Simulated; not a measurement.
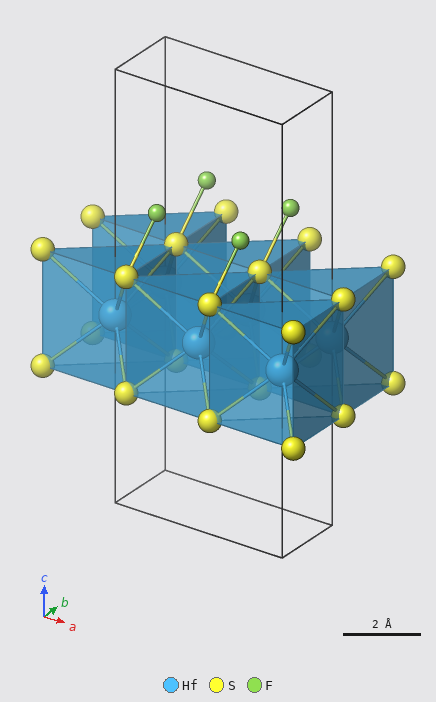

*The input geometry (polyhedral view of the 2 × 1 repeat of the cell, with the vacuum cut short, seen slightly off an axis; polyhedra are completed across the faces of the cell). An atom can appear more than once, as a periodic image.*

Geometry relaxation of HfS$_{2}$F (part 1 of 3)

- system: HfS$_{2}$F (slab, 4 atoms in the cell)
- method: DFT PBE+D3(BJ), scalar-relativistic, plane waves, PAW, PAW set soft_1, spin-polarised

The input holds or restrains some coordinates. Forces given for the steps count only the free coordinates.

The program's output
```
Engine: dft, aarch64-unknown-linux-gnu
Pseudopotentials: kind: paw
Pseudopotential: Hf, paw, valence charge 26, recommended cutoff 420 eV (normal), [file]
Pseudopotential: S, paw, valence charge 6, recommended cutoff 420 eV (normal), [file]
Pseudopotential: F, paw, valence charge 7, recommended cutoff 420 eV (normal), [file]
Functional definition: PBE
  parameter kappa = 0.804
  parameter beta = 0.06672455060314922
  exchange = pbe_x(kappa = kappa, mu = beta*pi^2/3)
  correlation = pbe_c(beta = beta)
Crystal: 4 atoms, lattice volume = 199.208 Å³
Basis set: ecut = 420 eV, 3873 PW (Γ), exchange–correlation on 48×48×250 points (8 copies of the dense FFT grid, shifted against one another)
Bands: 28, of which v1, the nominal top of the filled ones, is band 23 counted from 1 (22 counted from 0)
Symmetry: 2 space group operations
k-points: 25 of 81 (time reversal used)
Non-local potential: Hf, projectors of the file, l = 0: 3, l = 1: 2, l = 2: 2, l = 3: 3
Non-local potential: S, projectors of the file, l = 0: 2, l = 1: 2, l = 2: 1
Non-local potential: F, projectors of the file, l = 0: 2, l = 1: 2, l = 2: 1
PAW form: soft (Blöchl's): semilocal exchange-correlation on the pseudo side does not see the compensation charge
PAW one-centre angular grid: Hf, 590 points (default); XC on 64 Gauss nodes
PAW one-centre angular grid: S, 110 points (default); XC on 64 Gauss nodes
PAW one-centre angular grid: F, 110 points (default); XC on 64 Gauss nodes
Initial density: superposition of atomic densities (neutral atoms: chi_scale 0, normalization atom)
Starting moments: Σ|m| = 1 μB on 1 of 4 sites
Initial wavefunctions: pseudopotential atomic-orbital guess
Functional: x = pbe(κ = 0.804, μ = 0.2195149727645171), c = pbe(β = 0.06672455060314922)
SCF iter   1: F=—  HF=-18336.865355 eV  |F-HF|=—  |Δ(HF+E_count)|=         —  Δρ=3.35e-2 (↑1.66e-2 ↓3.35e-2)  dr2=3.36e0  dr2_m=5.46e-1  M=0.829 μB ∫|m|=0.867 μB  β_m=1.00  ethr=3.10e-3  p=0.000 e·Å  D=1.12e-6 V/Å  ΔV_dip=-0.00 eV  dr2_dipole=9.45e-3  V_vac-E_F(+/−)=6.42/6.42 eV  ⟨swp⟩=10.0  Hψ=7810  notcnv=0
Mixer restart at iter 1: flushing history
efield: sawtooth ramp at fractional position 0.8205 (placed from the atoms, in the widest stretch of the axis that holds none; the zero of the levels goes with the place), width 0.0400; the density the first Hamiltonian is built on has a dipole p = 0.000 e·Å; the dipole correction subtracts the counter field D = 1.12e-6 V/Å, which shifts the + side's vacuum level by -0.00 eV against the − side's; the planar-averaged density in the ramp window peaks in size at 3.7e-6 e/Å³
preconditioner: auto → LDOS  [metal: Δε(μ)=0.030 eV  Ē_g=12.054 eV  σ=0.050 eV  W_gap=0.33  n_scr=30 (ndim 8)  ℏωp=16.0 eV  f_vac=0.612  D(μ)=3.34/eV (n_scr^D=10)]
spin=Collinear: LDOS preconditioning applied to the charge; magnetization (m = ρ↑ − ρ↓) channel mixes plain (no charge-response kernel on spin).
SCF iter   2: F=—  HF=-18337.017298 eV  |F-HF|=—  |Δ(HF+E_count)|=   1.52e-1  Δρ=1.27e-2 (↑1.14e-2 ↓1.27e-2)  dr2=1.44e0  dr2_m=5.75e-3  M=0.947 μB ∫|m|=0.991 μB  β_m=0.66  ethr=3.10e-3  p=-0.025 e·Å  D=-2.29e-2 V/Å  ΔV_dip=0.43 eV  dr2_dipole=8.55e-3  V_vac-E_F(+/−)=6.51/6.08 eV  ⟨swp⟩=2.0  Hψ=2699  notcnv=0  defer=51  κ⁻¹=1.0e0(r=1)
preconditioner: auto → Resta (q_TF=auto, 2.129 Å⁻¹)  ε∞=2.7  [insulator: Δε(μ)=0.074 eV  Ē_g=12.120 eV  σ=0.050 eV  W_gap=0.60  n_scr=30 (ndim 8)  ℏωp=16.0 eV  f_vac=0.614  D(μ)=1.14/eV (n_scr^D=6)  ε∞_Penn≈2.7  vacuum switching on, ρ_ref=1.1e-2 e/Å³]
spin=Collinear: Resta preconditioning applied to the charge; magnetization (m = ρ↑ − ρ↓) channel mixes plain (no charge-response kernel on spin).
density mixer auto → broyden: gapped, with many states about μ (density of states about μ 0.67 of a free-electron gas's, 30 screened modes)
SCF iter   3: F=—  HF=-18337.106734 eV  |F-HF|=—  |Δ(HF+E_count)|=   8.94e-2  Δρ=7.60e-3 (↑7.60e-3 ↓5.20e-3)  dr2=1.74e-1  dr2_m=2.04e-2  M=0.937 μB ∫|m|=0.986 μB  β_m=1.00  ethr=3.10e-3  p=-0.062 e·Å  D=-5.61e-2 V/Å  ΔV_dip=1.05 eV  dr2_dipole=4.04e-3  V_vac-E_F(+/−)=7.06/6.01 eV  ⟨swp⟩=3.0  Hψ=2283  notcnv=0  defer=51  κ⁻¹=1.7e-1(r=2)
SCF iter   4: F=—  HF=-18337.216543 eV  |F-HF|=—  |Δ(HF+E_count)|=         —  Δρ=4.68e-3 (↑4.68e-3 ↓3.19e-3)  dr2=7.03e-2  dr2_m=7.29e-3  M=0.865 μB ∫|m|=0.902 μB  β_m=1.00  ethr=3.87e-4  p=-0.083 e·Å  D=-7.51e-2 V/Å  ΔV_dip=1.40 eV  dr2_dipole=8.53e-3  V_vac-E_F(+/−)=7.33/5.93 eV  ⟨swp⟩=2.2  Hψ=2572  notcnv=0  defer=50  κ⁻¹=1.7e-1(r=2)
SCF iter   5: F=—  HF=-18337.203643 eV  |F-HF|=—  |Δ(HF+E_count)|=   1.29e-2  Δρ=2.89e-3 (↑2.89e-3 ↓2.38e-3)  dr2=3.33e-2  dr2_m=5.44e-4  M=0.856 μB ∫|m|=0.888 μB  β_m=1.00  ethr=1.56e-4  p=-0.100 e·Å  D=-9.06e-2 V/Å  ΔV_dip=1.69 eV  dr2_dipole=1.87e-3  V_vac-E_F(+/−)=7.45/5.76 eV  ⟨swp⟩=2.0  Hψ=1637  notcnv=0  defer=50  κ⁻¹=8.5e-3(r=3)
SCF iter   6: F=—  HF=-18337.210280 eV  |F-HF|=—  |Δ(HF+E_count)|=   6.64e-3  Δρ=1.40e-3 (↑1.04e-3 ↓1.40e-3)  dr2=1.07e-2  dr2_m=6.98e-4  M=0.854 μB ∫|m|=0.880 μB  β_m=1.00  ethr=7.41e-5  p=-0.120 e·Å  D=-1.09e-1 V/Å  ΔV_dip=2.04 eV  dr2_dipole=7.88e-5  V_vac-E_F(+/−)=7.68/5.65 eV  ⟨swp⟩=2.0  Hψ=2074  notcnv=0  defer=50  κ⁻¹=2.0e-3(r=4)
SCF iter   7: F=—  HF=-18337.212997 eV  |F-HF|=—  |Δ(HF+E_count)|=   2.72e-3  Δρ=6.12e-4 (↑5.02e-4 ↓6.12e-4)  dr2=1.53e-3  dr2_m=2.13e-4  M=0.863 μB ∫|m|=0.887 μB  β_m=1.00  ethr=2.38e-5  p=-0.128 e·Å  D=-1.16e-1 V/Å  ΔV_dip=2.17 eV  dr2_dipole=4.68e-6  V_vac-E_F(+/−)=7.84/5.67 eV  ⟨swp⟩=2.1  Hψ=2282  notcnv=0  defer=50  κ⁻¹=5.4e-4(r=5)
SCF iter   8: F=—  HF=-18337.213554 eV  |F-HF|=—  |Δ(HF+E_count)|=   5.58e-4  Δρ=2.79e-4 (↑2.49e-4 ↓2.79e-4)  dr2=6.81e-4  dr2_m=1.29e-5  M=0.875 μB ∫|m|=0.900 μB  β_m=1.00  ethr=3.41e-6  p=-0.128 e·Å  D=-1.16e-1 V/Å  ΔV_dip=2.17 eV  dr2_dipole=7.32e-5  V_vac-E_F(+/−)=7.87/5.70 eV  ⟨swp⟩=2.2  Hψ=2392  notcnv=0  defer=49  κ⁻¹=8.1e-5(r=6)
SCF iter   9: F=—  HF=-18337.213983 eV  |F-HF|=—  |Δ(HF+E_count)|=   4.29e-4  Δρ=1.56e-4 (↑1.44e-4 ↓1.56e-4)  dr2=1.81e-4  dr2_m=1.13e-5  M=0.876 μB ∫|m|=0.901 μB  β_m=1.00  ethr=1.51e-6  p=-0.132 e·Å  D=-1.20e-1 V/Å  ΔV_dip=2.23 eV  dr2_dipole=1.15e-5  V_vac-E_F(+/−)=7.87/5.65 eV  ⟨swp⟩=2.2  Hψ=1959  notcnv=0  defer=49  κ⁻¹=5.7e-5(r=7)
SCF iter  10: F=—  HF=-18337.214038 eV  |F-HF|=—  |Δ(HF+E_count)|=   5.43e-5  Δρ=7.30e-5 (↑4.61e-5 ↓7.30e-5)  dr2=5.01e-5  dr2_m=1.45e-6  M=0.879 μB ∫|m|=0.904 μB  β_m=1.00  ethr=4.03e-7  p=-0.132 e·Å  D=-1.20e-1 V/Å  ΔV_dip=2.23 eV  dr2_dipole=5.98e-6  V_vac-E_F(+/−)=7.87/5.63 eV  ⟨swp⟩=2.1  Hψ=2165  notcnv=0  defer=48  κ⁻¹=4.0e-6(r=8)
SCF iter  11: F=—  HF=-18337.214038 eV  |F-HF|=—  |Δ(HF+E_count)|=   7.23e-7  Δρ=2.31e-5 (↑2.31e-5 ↓2.22e-5)  dr2=3.08e-6  dr2_m=1.74e-7  M=0.879 μB ∫|m|=0.904 μB  β_m=1.00  ethr=1.11e-7  p=-0.132 e·Å  D=-1.19e-1 V/Å  ΔV_dip=2.23 eV  dr2_dipole=8.06e-8  V_vac-E_F(+/−)=7.86/5.64 eV  ⟨swp⟩=2.0  Hψ=1894  notcnv=0  defer=48  κ⁻¹=9.3e-7(r=8)
SCF iter  12: F=—  HF=-18337.214040 eV  |F-HF|=—  |Δ(HF+E_count)|=   1.71e-6  Δρ=2.37e-5 (↑2.37e-5 ↓1.41e-5)  dr2=4.37e-6  dr2_m=1.72e-7  M=0.879 μB ∫|m|=0.904 μB  β_m=1.00  ethr=6.84e-9  p=-0.132 e·Å  D=-1.20e-1 V/Å  ΔV_dip=2.23 eV  dr2_dipole=1.33e-6  V_vac-E_F(+/−)=7.86/5.64 eV  ⟨swp⟩=11.9  Hψ=7284  notcnv=0  κ⁻¹=6.2e-6(r=8)
SCF iter  13: F=-18337.214040 eV  HF=-18337.214040 eV  |F-HF|=2.84e-7  |Δ(HF+E_count)|=   7.13e-8  Δρ=7.66e-6 (↑7.66e-6 ↓4.59e-6)  dr2=3.10e-7  dr2_m=2.83e-8  M=0.878 μB ∫|m|=0.904 μB  ethr=6.84e-9  p=-0.132 e·Å  D=-1.20e-1 V/Å  ΔV_dip=2.23 eV  dr2_dipole=1.06e-7  V_vac-E_F(+/−)=7.86/5.63 eV  ⟨swp⟩=4.2  Hψ=4680  notcnv=0
SCF 1 converged in 13 iterations: F = -18337.214040 eV  dr2 = 3.10e-7
  greatest PAW one-centre occupation: 0.999 electrons in one spin orbital (limit 2), on the Hf atom at site 0 (counted from 0), in its partial waves of l = 0
relax step   1: F+E_penalty+E_count = -18337.21403993 eV  Δ(F+E_penalty+E_count) = +0.000e0 eV  max|allowed force component| = 8.269e-1 eV/Å  Δτ_max = 0.0000 Å  (13 SCF iters, dr2 threshold 1.56e-5 eV, accepted)
Initial density: handed on by an earlier stage of this run
Starting moments: Σ|m| = 1 μB on 1 of 4 sites; this step starts from the density that it was given
Initial wavefunctions: those handed on with the density
iter 1 solved again at ethr=6.95e-5 eV; its pass at ethr=3.10e-3 eV (dr2=3.13e-2 eV) is discarded
SCF iter   1: F=—  HF=-18337.237387 eV  |F-HF|=—  |Δ(HF+E_count)|=         —  Δρ=3.47e-3 (↑2.46e-3 ↓3.47e-3)  dr2=2.97e-2  dr2_m=8.48e-3  M=0.823 μB ∫|m|=0.849 μB  β_m=1.00  ethr=6.95e-5  p=-0.132 e·Å  D=-1.20e-1 V/Å  ΔV_dip=2.23 eV  dr2_dipole=7.72e-3  V_vac-E_F(+/−)=7.83/5.60 eV  ⟨swp⟩=1.9  Hψ=4208  notcnv=0  defer=46
efield: sawtooth ramp at fractional position 0.8205 (handed on by an earlier solve), width 0.0400; the density the first Hamiltonian is built on has a dipole p = -0.132 e·Å; the dipole correction subtracts the counter field D = -1.20e-1 V/Å, which shifts the + side's vacuum level by +2.23 eV against the − side's; the planar-averaged density in the ramp window peaks in size at 2.6e-6 e/Å³
preconditioner: auto → LDOS  [metal: Δε(μ)=0.029 eV  Ē_g=12.116 eV  σ=0.050 eV  W_gap=0.30  n_scr=30 (ndim 8)  ℏωp=16.0 eV  f_vac=0.621  D(μ)=2.23/eV (n_scr^D=8)]
spin=Collinear: LDOS preconditioning applied to the charge; magnetization (m = ρ↑ − ρ↓) channel mixes plain (no charge-response kernel on spin).
SCF iter   2: F=—  HF=-18337.239257 eV  |F-HF|=—  |Δ(HF+E_count)|=   1.87e-3  Δρ=1.53e-3 (↑1.53e-3 ↓1.47e-3)  dr2=1.93e-2  dr2_m=2.55e-4  M=0.810 μB ∫|m|=0.834 μB  β_m=0.36  ethr=6.59e-5  p=-0.128 e·Å  D=-1.16e-1 V/Å  ΔV_dip=2.16 eV  dr2_dipole=5.29e-3  V_vac-E_F(+/−)=7.77/5.61 eV  ⟨swp⟩=1.0  Hψ=1414  notcnv=0  defer=47
density mixer auto → msr1: a metal under ldos (density of states about μ 0.79 of a free-electron gas's, 30 screened modes)
SCF iter   3: F=—  HF=-18337.236539 eV  |F-HF|=—  |Δ(HF+E_count)|=   2.72e-3  Δρ=9.69e-4 (↑9.69e-4 ↓9.00e-4)  dr2=5.61e-3  dr2_m=7.61e-4  M=0.815 μB ∫|m|=0.837 μB  β_m=0.67  ethr=4.30e-5  p=-0.122 e·Å  D=-1.11e-1 V/Å  ΔV_dip=2.07 eV  dr2_dipole=1.60e-3  V_vac-E_F(+/−)=7.69/5.62 eV  ⟨swp⟩=1.0  Hψ=1402  notcnv=0  defer=47
SCF iter   4: F=—  HF=-18337.237577 eV  |F-HF|=—  |Δ(HF+E_count)|=   1.04e-3  Δρ=1.93e-4 (↑1.68e-4 ↓1.93e-4)  dr2=8.24e-5  dr2_m=4.65e-5  M=0.840 μB ∫|m|=0.861 μB  β_m=0.84  ethr=1.25e-5  p=-0.119 e·Å  D=-1.08e-1 V/Å  ΔV_dip=2.01 eV  dr2_dipole=2.75e-5  V_vac-E_F(+/−)=7.64/5.63 eV  ⟨swp⟩=1.9  Hψ=1608  notcnv=0  defer=47
SCF iter   5: F=—  HF=-18337.237778 eV  |F-HF|=—  |Δ(HF+E_count)|=   2.01e-4  Δρ=9.15e-5 (↑8.69e-5 ↓9.15e-5)  dr2=3.08e-5  dr2_m=6.78e-6  M=0.844 μB ∫|m|=0.867 μB  β_m=0.77  ethr=9.50e-8  p=-0.117 e·Å  D=-1.07e-1 V/Å  ΔV_dip=1.99 eV  dr2_dipole=2.48e-6  V_vac-E_F(+/−)=7.62/5.63 eV  ⟨swp⟩=10.5  Hψ=8648  notcnv=0
iter 6 did not close the SCF: its close was put off for a magnetic moment that had not settled (scf_convergence_deferred on its scf_iter line)
SCF iter   6: F=-18337.237772 eV  HF=-18337.237778 eV  |F-HF|=6.38e-6  |Δ(HF+E_count)|=   6.45e-8  Δρ=4.36e-5 (↑4.36e-5 ↓2.06e-5)  dr2=7.13e-6  dr2_m=1.53e-6  M=0.846 μB ∫|m|=0.868 μB  β_m=0.83  ethr=6.83e-8  p=-0.118 e·Å  D=-1.07e-1 V/Å  ΔV_dip=1.99 eV  dr2_dipole=1.75e-6  V_vac-E_F(+/−)=7.62/5.63 eV  ⟨swp⟩=5.7  Hψ=6796  notcnv=0
SCF iter   7: F=-18337.237779 eV  HF=-18337.237779 eV  |F-HF|=2.74e-7  |Δ(HF+E_count)|=   3.89e-7  Δρ=1.21e-5 (↑1.21e-5 ↓9.46e-6)  dr2=6.92e-7  dr2_m=1.34e-7  M=0.846 μB ∫|m|=0.869 μB  ethr=1.58e-8  p=-0.118 e·Å  D=-1.07e-1 V/Å  ΔV_dip=1.99 eV  dr2_dipole=1.28e-7  V_vac-E_F(+/−)=7.63/5.63 eV  ⟨swp⟩=3.9  Hψ=5253  notcnv=0
SCF 2 converged in 7 iterations: F = -18337.237779 eV  dr2 = 6.92e-7
relax step   2: F+E_penalty+E_count = -18337.23777879 eV  Δ(F+E_penalty+E_count) = -2.374e-2 eV  max|allowed force component| = 6.261e-1 eV/Å  Δτ_max = 0.0326 Å  (7 SCF iters, dr2 threshold 4.27e-5 eV, accepted)
iter 1 solved again at ethr=3.89e-4 eV; its pass at ethr=3.10e-3 eV (dr2=1.75e-1 eV) is discarded
```

Time and hardware: a run of the PBE+D3(BJ) relaxation behind this (4 atoms in its input) took 3 min (wall time) on one thread of Arm Neoverse V1, with a peak memory of 0.55 GiB. Command: `dft run input.yaml --threads 1 --pin off --max-ram 3072MiB --backend cpu --events-out ev --progress --plain --runs-dir out`. The host was shared, and the program was a development build.
